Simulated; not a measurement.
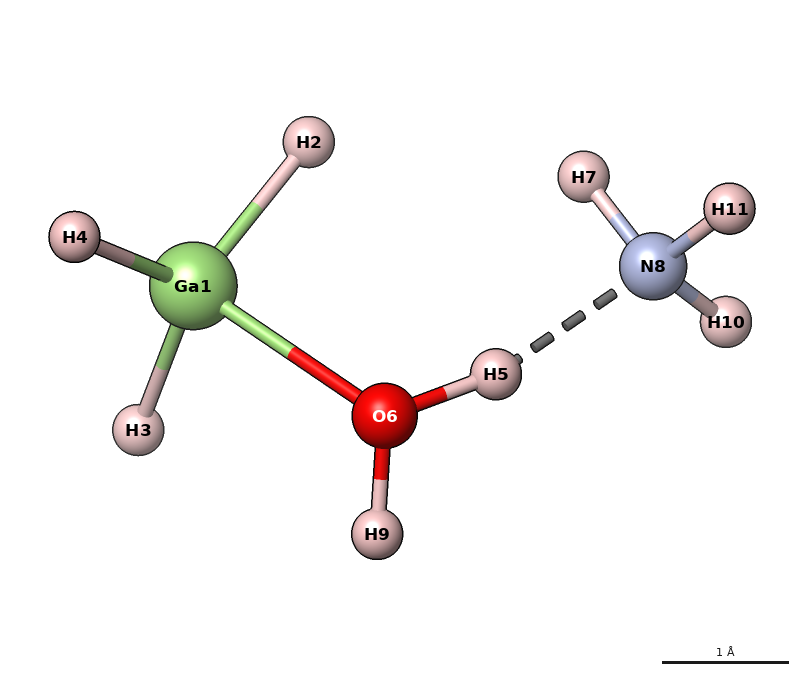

Broken lines mark hydrogen bonds. The geometry was computed by an optimisation with PBE0-D4/def2-TZVP.

Give donor, acceptor, H···A distance and D–H···A angle of each hydrogen bond.

| D–H···A | D–H (Å) | H···A (Å) | angle (°) | kind |
| --- | --- | --- | --- | --- |
| O6–H5···N8 | 1.01 | 1.66 | 167 | intermolecular |

The PBE0-D4/def2-TZVP run behind this (11 atoms in its input) took 69 s of wall time on 4 threads of Arm Neoverse V2. The host was shared, so the time is rough. The program was a development build.
